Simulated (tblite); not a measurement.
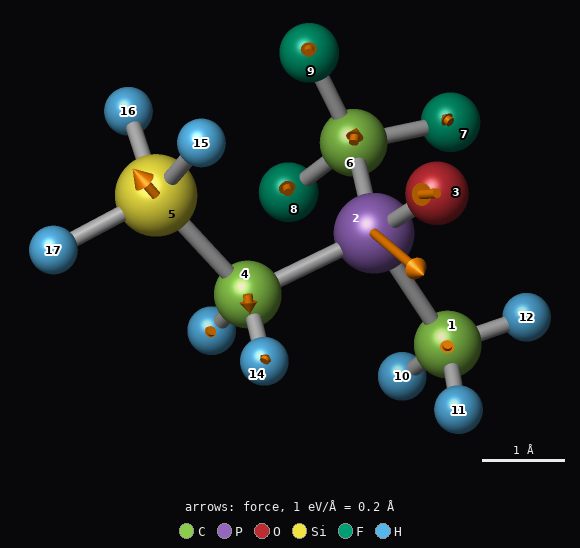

Starting geometry of C3H8F3OPSi with the computed forces as orange arrows. The picture is a ball-and-stick view, seen at a tilt.

Computed with GFN2-xTB geometry optimisation, gas phase in tblite 0.8.0. 

Question: What follows when this structure is relaxed?

Answer: It isn't relaxed: the largest force vector, on the P atom, is 7.52 eV/Å. The final displacements have little in common with the starting forces (cosine between the two patterns 0.22). An H atom moves most after the best rigid fit: 0.48 Å. Largest moves by element: H 0.48 Å, P 0.24 Å, F 0.24 Å, Si 0.14 Å, C 0.12 Å, O 0.11 Å. Among the contacts that change: C–P 1.738 → 1.888 Å, C–Si 1.832 → 1.917 Å, O–P 1.522 → 1.461 Å, C–P 1.786 → 1.808 Å. Bond angles that change, for instance: O–P–C 117.8° → 110.2°, P–C–F 106.6° → 113.9°, C–P–C 102.7° → 109.5°. After 109 geometry steps the energy has fallen by 77.7 kJ/mol.

Cost: the GFN2-xTB geometry optimisation behind this (17 atoms in its input) needed 0.71 s of wall time on one thread of Intel Xeon 6975P-C, with a peak memory of 0.18 GiB. The host was shared, so the time is rough.
